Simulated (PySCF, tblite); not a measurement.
# C3H9GeNSe: geometry, infrared bands and NMR shifts

Aim: predict the infrared bands and NMR shifts of C3H9GeNSe (`C1C[NH][GeH2][Se]C1`).

The runs use tblite 0.8.0 and PySCF 2.14.0, with density-fitted response routines of our own; the level of theory stands in each step. All values are computed, except where a source is named. Atoms count from 0, in the outputs and in this text.

**1. Starting geometry**

15 atoms, charge 0, multiplicity 1; geometry from: force field or distance geometry start.

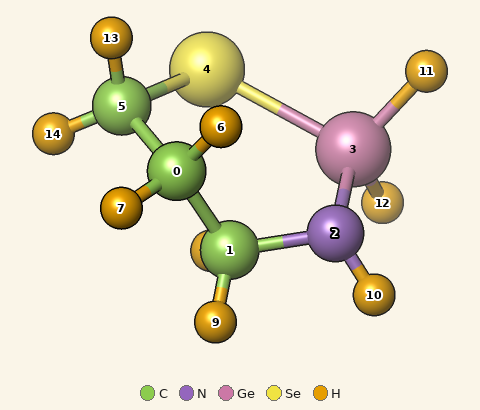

The starting geometry (carbon green, nitrogen purple, germanium pink, selenium yellow, hydrogen amber), atoms numbered.

**2. Relaxing the molecule with GFN2-xTB**

The job: settings as JSON, then the geometry in Å.

```
{"job": {"kind": "relax", "xc": "GFN2-xTB", "basis": "xTB"}, "charge": 0, "multiplicity": 1}
C     -1.246800    -0.054200     0.396800
C     -0.275800    -1.060700    -0.107900
N      0.965700    -1.111800     0.718500
Ge     1.977800     0.326600     0.071000
Se     0.471100     1.845900    -0.894000
C     -1.341400     1.202400    -0.485600
H     -1.092100     0.243400     1.452800
H     -2.249100    -0.567800     0.348800
H      0.101300    -0.745400    -1.099000
H     -0.668100    -2.076500    -0.217900
H      1.441800    -2.007100     0.672500
H      2.621400     1.061600     1.273200
H      3.006000    -0.125300    -0.972700
H     -1.750500     1.983400     0.181200
H     -1.965800     1.093500    -1.359800
```

On the command line:

```
> OMP_NUM_THREADS=1 python probes_run.py task.json out
```

This one command runs all jobs of the session in turn.

The program printed:

```text
step      E/eV     max force
  0    -517.88020    2.318
  1    -518.04454    0.904
  2    -518.10697    0.763
  3    -518.17631    0.745
  4    -518.21961    0.691
  5    -518.27550    0.554
  6    -518.32287    0.710
  7    -518.36250    0.440
  8    -518.38362    0.280
  9    -518.39752    0.262
 10    -518.40941    0.351
 11    -518.41995    0.278
 12    -518.42968    0.337
 13    -518.44001    0.275
 14    -518.45084    0.383
 15    -518.46046    0.292
 16    -518.46807    0.242
 17    -518.47449    0.219
 18    -518.48129    0.275
 19    -518.48804    0.263
 20    -518.49339    0.218
 21    -518.49729    0.179
 22    -518.49996    0.117
 23    -518.50160    0.103
 24    -518.50287    0.149
 25    -518.50403    0.147
 26    -518.50512    0.101
 27    -518.50632    0.088
 28    -518.50776    0.089
 29    -518.50952    0.127
 30    -518.51165    0.121
 31    -518.51417    0.143
 32    -518.51712    0.153
 33    -518.52060    0.154
 34    -518.52462    0.179
 35    -518.52855    0.157
 36    -518.53167    0.129
 37    -518.53445    0.151
 38    -518.53725    0.217
 39    -518.53968    0.264
 40    -518.54300    0.185
 41    -518.54609    0.184
 42    -518.54911    0.153
 43    -518.55065    0.197
 44    -518.55327    0.140
 45    -518.55603    0.108
 46    -518.55720    0.097
 47    -518.55951    0.113
 48    -518.56145    0.106
 49    -518.56326    0.101
 50    -518.56432    0.086
 51    -518.56507    0.077
 52    -518.56577    0.082
 53    -518.56638    0.061
 54    -518.56681    0.043
 55    -518.56703    0.037
 56    -518.56721    0.036
 57    -518.56742    0.036
 58    -518.56763    0.039
 59    -518.56780    0.034
 60    -518.56791    0.027
 61    -518.56797    0.024
 62    -518.56802    0.017
 63    -518.56807    0.025
 64    -518.56814    0.021
 65    -518.56820    0.016
 66    -518.56823    0.017
 67    -518.56827    0.018
 68    -518.56831    0.023
 69    -518.56836    0.019
 70    -518.56841    0.016
 71    -518.56845    0.017
 72    -518.56849    0.021
 73    -518.56856    0.025
 74    -518.56863    0.020
 75    -518.56870    0.025
 76    -518.56876    0.027
 77    -518.56883    0.024
 78    -518.56891    0.028
 79    -518.56900    0.021
 80    -518.56908    0.022
 81    -518.56914    0.022
 82    -518.56920    0.022
 83    -518.56927    0.024
 84    -518.56935    0.027
 85    -518.56944    0.023
 86    -518.56955    0.028
 87    -518.56968    0.025
 88    -518.56981    0.025
 89    -518.56994    0.035
 90    -518.57009    0.037
 91    -518.57039    0.051
 92    -518.57104    0.091
 93    -518.57245    0.167
 94    -518.57511    0.232
 95    -518.58028    0.172
 96    -518.57609    0.286
 97    -518.55866    0.718
 98    -518.58618    0.154
 99    -518.59005    0.136
100    -518.59200    0.140
101    -518.59433    0.112
102    -518.59882    0.081
103    -518.59990    0.110
104    -518.60090    0.107
105    -518.60245    0.074
106    -518.60381    0.080
107    -518.60519    0.061
108    -518.60595    0.055
109    -518.60692    0.077
110    -518.60759    0.070
111    -518.60824    0.052
112    -518.60865    0.038
113    -518.60886    0.036
114    -518.60896    0.023
115    -518.60905    0.022
116    -518.60916    0.016
117    -518.60921    0.015
118    -518.60926    0.011
119    -518.60929    0.012
120    -518.60932    0.013
121    -518.60934    0.014
122    -518.60937    0.013
123    -518.60940    0.011
124    -518.60943    0.010
125    -518.60944    0.008
```

Along the way: (not every step is listed)

| step | energy from step 0 (eV) | largest force (eV/Å) |
| --- | --- | --- |
| 0 | 0.0000 | 2.3182 |
| 1 | -0.1643 | 0.9043 |
| 2 | -0.2268 | 0.7632 |
| 3 | -0.2961 | 0.7451 |
| 4 | -0.3394 | 0.6911 |
| 5 | -0.3953 | 0.5535 |
| 6 | -0.4427 | 0.7101 |
| 7 | -0.4823 | 0.4396 |
| 8 | -0.5034 | 0.2800 |
| 19 | -0.6078 | 0.2629 |
| 30 | -0.6315 | 0.1207 |
| 41 | -0.6659 | 0.1839 |
| 52 | -0.6856 | 0.0816 |
| 63 | -0.6879 | 0.0248 |
| 74 | -0.6884 | 0.0201 |
| 85 | -0.6892 | 0.0232 |
| 96 | -0.6959 | 0.2860 |
| 107 | -0.7250 | 0.0607 |
| 118 | -0.7291 | 0.0114 |
| 120 | -0.7291 | 0.0132 |
| 121 | -0.7291 | 0.0139 |
| 122 | -0.7292 | 0.0128 |
| 123 | -0.7292 | 0.0107 |
| 124 | -0.7292 | 0.0100 |
| 125 | -0.7292 | 0.0077 |

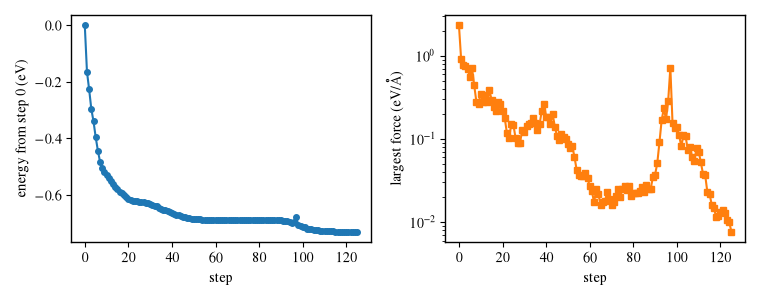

Energy and force, step by step.

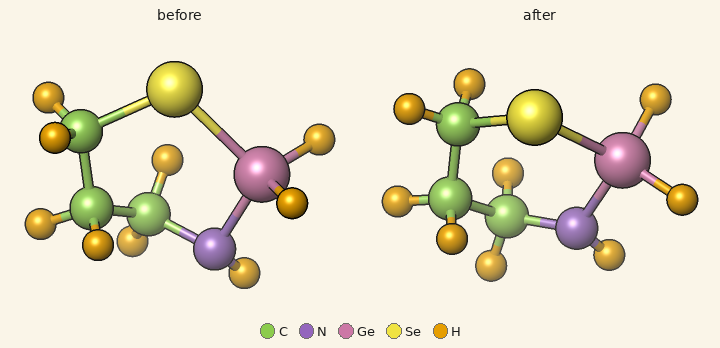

Before and after, at one scale.

Close pairs (by a distance rule), those that changed most:

| bond | before (Å) | after (Å) | change (Å) |
| --- | --- | --- | --- |
| N2–Ge3 | 1.874 | 1.824 | -0.050 |
| Ge3–H11 | 1.549 | 1.507 | -0.042 |
| C0–C1 | 1.487 | 1.527 | +0.040 |
| C1–N2 | 1.492 | 1.458 | -0.034 |
| C0–H7 | 1.127 | 1.094 | -0.034 |
| Ge3–Se4 | 2.347 | 2.320 | -0.027 |
| Se4–C5 | 1.966 | 1.989 | +0.023 |
| C0–C5 | 1.538 | 1.519 | -0.020 |

The final coordinates are the input of the step that follows.

**3. Harmonic vibrations with GFN2-xTB**

The job: settings as JSON, then the geometry in Å.

```
{"job": {"kind": "ir", "xc": "GFN2-xTB", "basis": "xTB"}, "charge": 0, "multiplicity": 1}
C     -1.343105    -0.067474     0.339276
C     -0.385347    -1.209817     0.007184
N      0.951245    -0.953700     0.530392
Ge     1.938498     0.501576     0.046987
Se     0.451412     2.273996     0.217063
C     -1.085392     1.203283    -0.451706
H     -1.280615     0.144449     1.408601
H     -2.359490    -0.405008     0.118013
H     -0.388069    -1.373986    -1.081825
H     -0.760463    -2.124375     0.478497
H      1.483852    -1.811471     0.571834
H      3.070179     0.550272     1.040528
H      2.540846     0.415024    -1.361529
H     -1.937466     1.880960    -0.380504
H     -0.900500     0.984262    -1.504724
```

The program printed:

```text
mode    cm-1     km/mol
  1      65.7      1.61
  2     131.3      0.99
  3     173.4      1.57
  4     256.8      3.86
  5     276.3      8.46
  6     327.1     10.62
  7     407.8     30.15
  8     426.6    110.95
  9     494.6     46.10
 10     522.9     11.55
 11     567.7     37.17
 12     604.7     34.21
 13     654.8    454.51
 14     804.7    314.61
 15     809.3      4.91
 16     885.6      0.42
 17     913.1     11.51
 18    1016.3      1.50
 19    1061.9     19.67
 20    1125.3     19.54
 21    1143.0     13.94
 22    1187.3      4.53
 23    1237.5      6.04
 24    1241.9     75.66
 25    1271.6     19.55
 26    1340.1      1.33
 27    1365.7      1.79
 28    1435.0      3.91
 29    1459.6      5.16
 30    1494.5      1.18
 31    1721.4    446.87
 32    1939.9    414.01
 33    2835.6     69.63
 34    2934.7     47.06
 35    2955.2     17.02
 36    2955.7     51.16
 37    2971.5     25.50
 38    2984.4     25.72
 39    3402.3      4.53
```

Which atoms move in the most intense modes:

| cm⁻¹ | km/mol | atoms |
| --- | --- | --- |
| 427 | 111.0 | H10 37 %, N2 23 % |
| 655 | 454.5 | H11 39 %, H12 28 %, N2 13 % |
| 805 | 314.6 | H11 55 %, H12 43 % |
| 1242 | 75.7 | H13 24 %, H10 23 %, H14 13 %, H7 12 % |
| 1721 | 446.9 | H12 97 % |
| 1940 | 414.0 | H11 97 % |
| 2836 | 69.6 | H8 91 % |
| 2956 | 51.2 | H7 79 % |

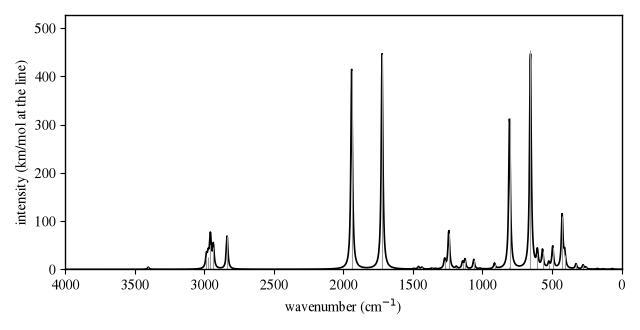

The infrared spectrum from these modes, unscaled. Lines are broadened to a width of 14 cm⁻¹ (Lorentzian).

**4. NMR shieldings: PBE0/pcSseg-1**

The job, as its differences from that of step 3:

```diff
@@ -1,2 +1,2 @@
-{"job": {"kind": "ir", "xc": "GFN2-xTB", "basis": "xTB"}, "charge": 0, "multiplicity": 1}
+{"job": {"kind": "nmr", "xc": "PBE0", "basis": "pcSseg-1"}, "charge": 0, "multiplicity": 1}
 C     -1.343105    -0.067474     0.339276
```

Method: GIAO PBE0/pcSseg-1 NMR shielding, non-relativistic, gas phase.

The program printed:

```text
coarse grid: 57656 points
cycle   1  E = -4651.7321723609  dE = -1.046e+00  |g| = 1.124e+00  |ddm| = 3.752e+00
cycle   2  E = -4651.6825927543  dE =  4.958e-02  |g| = 1.075e+00  |ddm| = 1.136e+00
cycle   3  E = -4651.8077174601  dE = -1.251e-01  |g| = 2.334e-01  |ddm| = 8.314e-01
cycle   4  E = -4651.8172558344  dE = -9.538e-03  |g| = 7.062e-02  |ddm| = 2.249e-01
cycle   5  E = -4651.8181486825  dE = -8.928e-04  |g| = 1.654e-02  |ddm| = 6.595e-02
cycle   6  E = -4651.8181883209  dE = -3.964e-05  |g| = 2.306e-03  |ddm| = 1.374e-02
cycle   7  E = -4651.8181889247  dE = -6.038e-07  |g| = 8.056e-04  |ddm| = 3.270e-03
final grid: 119080 points
cycle   8  E = -4651.8181827457  dE =  1.367e-08  |g| = 1.100e-03  |ddm| = 3.225e-03
cycle   9  E = -4651.8181825798  dE =  1.659e-07  |g| = 1.502e-03  |ddm| = 3.008e-03
cycle  10  E = -4651.8181830150  dE = -4.353e-07  |g| = 1.106e-04  |ddm| = 1.598e-03
cycle  11  E = -4651.8181830175  dE = -2.485e-09  |g| = 2.294e-05  |ddm| = 1.137e-04
cycle  12  E = -4651.8181830177  dE = -1.364e-10  |g| = 5.779e-06  |ddm| = 2.827e-05
converged SCF energy = -4651.8181830177

GIAO shielding tensors (ppm)
atom      isotropic    diamagn.    paramagn.     s11        s22        s33       span
  0 C      150.486     246.125     -95.639    139.229    149.769    162.460     23.230
  1 C      135.093     243.599    -108.506    123.983    131.449    149.847     25.864
  2 N      236.089     321.605     -85.516    201.117    230.901    276.249     75.131
  3 Ge    1383.540    2753.621   -1370.082   1286.722   1385.085   1478.812    192.090
  4 Se    1937.322    2999.000   -1061.678   1486.804   1935.772   2389.388    902.584
  5 C      157.203     246.493     -89.290    144.152    156.765    170.693     26.542
  6 H       29.455      29.749      -0.294     26.052     28.132     34.179      8.127
  7 H       29.767      29.488       0.279     24.015     27.865     37.421     13.406
  8 H       28.380      30.168      -1.787     23.910     26.678     34.551     10.641
  9 H       28.349      29.203      -0.854     22.576     27.203     35.268     12.692
 10 H       31.553      31.482       0.071     21.415     28.914     44.329     22.914
 11 H       26.765      27.577      -0.812     20.211     20.915     39.168     18.957
 12 H       25.622      27.504      -1.883     18.443     20.610     37.812     19.369
 13 H       29.090      29.065       0.025     22.160     27.422     37.689     15.529
 14 H       28.867      29.955      -1.087     23.578     27.035     35.989     12.411
```

It took 63 s on 1 thread of Arm Neoverse N1, shared host; peak memory 0.83 GiB.

Shifts follow as δ = σ(reference) − σ, with reference shieldings (ppm) from runs at the same level and on the same kind of geometry: 1H TMS 31.72, 13C TMS 186.9, 15N NH3 267.7, 77Se Me2Se 1758, 73Ge GeMe4 1331. The references are single molecules in the gas phase, so shifts against H2O, NH3, PH3, H3PO4 or CFCl3 are not on the usual liquid scales and can be off by tens of ppm. Atoms listed in one row are averaged.

| atoms | environment | σ (ppm) | δ (ppm) |
| --- | --- | --- | --- |
| C1 | sp3 CH2 bonded to N | 135.1 | 51.8 |
| C0 | sp3 CH2 in a ring | 150.5 | 36.4 |
| C5 | sp3 CH2 bonded to Se | 157.2 | 29.7 |
| H11, H12 | hydrogen on a germanium bonded to N, Se, in a 6-membered ring | 26.19 | 5.52 |
| H8, H9 | hydrogen on an sp3 CH2 bonded to N | 28.36 | 3.35 |
| H13, H14 | hydrogen on an sp3 CH2 bonded to Se | 28.98 | 2.74 |
| H6, H7 | hydrogen on an sp3 CH2 in a ring | 29.61 | 2.11 |
| H10 | hydrogen on a nitrogen bonded to C, Ge, in a 6-membered ring | 31.55 | 0.16 |
| N2 | nitrogen bonded to C, Ge, H, in a 6-membered ring | 236.1 | 31.6 |
| Ge3 | germanium bonded to N, Se, 2 H, in a 6-membered ring | 1384 | -53 |
| Se4 | selenium bonded to C, Ge, in a 6-membered ring | 1937 | -179 |

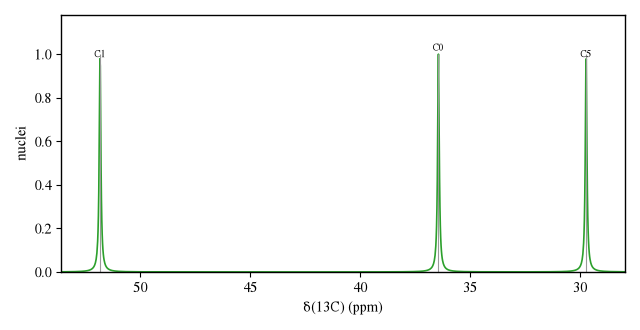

13C lines at the computed shifts, without couplings. Lines are broadened to a width of 0.09 ppm (Lorentzian).

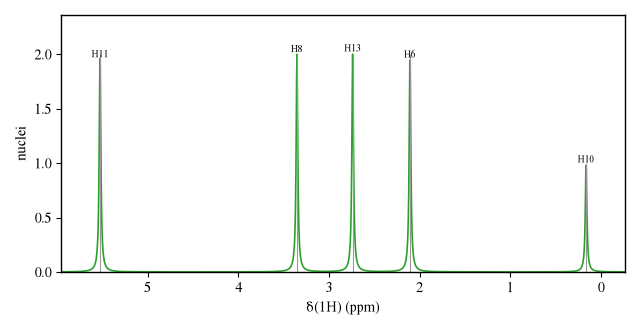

1H lines at the computed shifts, without couplings. Lines are broadened to a width of 0.02 ppm (Lorentzian).

Charges from the same density, by scheme (e):

| atoms | Mulliken | IAO | Hirshfeld | ESP fit |
| --- | --- | --- | --- | --- |
| C0 | -0.19 | -0.26 | -0.08 | 0.10 |
| C1 | -0.02 | -0.14 | -0.03 | 0.04 |
| N2 | -0.72 | -0.65 | -0.25 | -0.76 |
| Ge3 | 0.63 | 0.64 | 0.33 | 0.43 |
| Se4 | -0.33 | -0.12 | -0.07 | -0.20 |
| C5 | -0.30 | -0.35 | -0.08 | -0.44 |

Hirshfeld charges:

C0 -0.08; C1 -0.03; N2 -0.25; Ge3 0.33; Se4 -0.07; C5 -0.08; H6 0.03; H7 0.04; H8 0.02; H9 0.04; H10 0.11; H11 -0.07; H12 -0.09; H13 0.05; H14 0.04

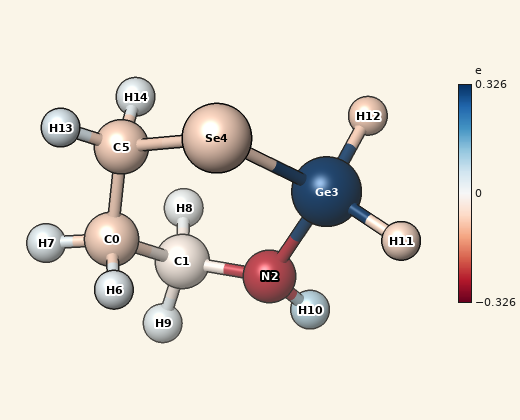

Hirshfeld charges, as colours on the atoms.

Mayer bond orders: C0–C1 1.04, C1–N2 0.98, N2–Ge3 0.89, Ge3–Se4 0.96, Se4–C5 1.01, C5–C0 1.00.

Ring of atoms C0, C1, N2, Ge3, Se4, C5: NICS(0) -2.5, NICS(1) -1.2, NICS(1)zz 6.9 ppm (means of both faces).

**5. Outcome**

| quantity | value |
| --- | --- |
| strongest single infrared mode (GFN2-xTB) | 655 cm⁻¹, 455 km/mol |
| zero-point energy (GFN2-xTB) | 70.6 kcal/mol |
| 13C shifts against TMS (PBE0/pcSseg-1) | 51.8, 36.4, 29.7 ppm |
| 1H shifts against TMS (PBE0/pcSseg-1, means over atoms taken as alike) | 5.52, 3.35, 2.74, 2.11, 0.16 ppm |
| 15N shifts against NH3 (PBE0/pcSseg-1) | 31.6 ppm |
| 73Ge shifts against GeMe4 (PBE0/pcSseg-1) | -53 ppm |
| 77Se shifts against Me2Se (PBE0/pcSseg-1) | -179 ppm |

Over 125 steps the energy fell by 0.729 eV; of the close pairs, N2–Ge3 changed most, 1.874 to 1.824 Å. No mode is imaginary among the 39: a minimum at this level. The strongest single mode, at 655 cm⁻¹, is carried by H11, H12, N2. GFN2-xTB is a fitted tight-binding method: band positions and strengths are rough. Its intensities can rank the bands wrongly. C1 (sp3 CH2 bonded to N) lies farthest downfield among carbon, at 51.8 ppm; pulled downfield by the heteroatom. At PBE0/pcSseg-1: The largest span, 903 ppm, is at Se4, where the paramagnetic term is -1062 ppm. Spin-orbit coupling is left out, which matters for shieldings and couplings at and beside the heavy atoms.
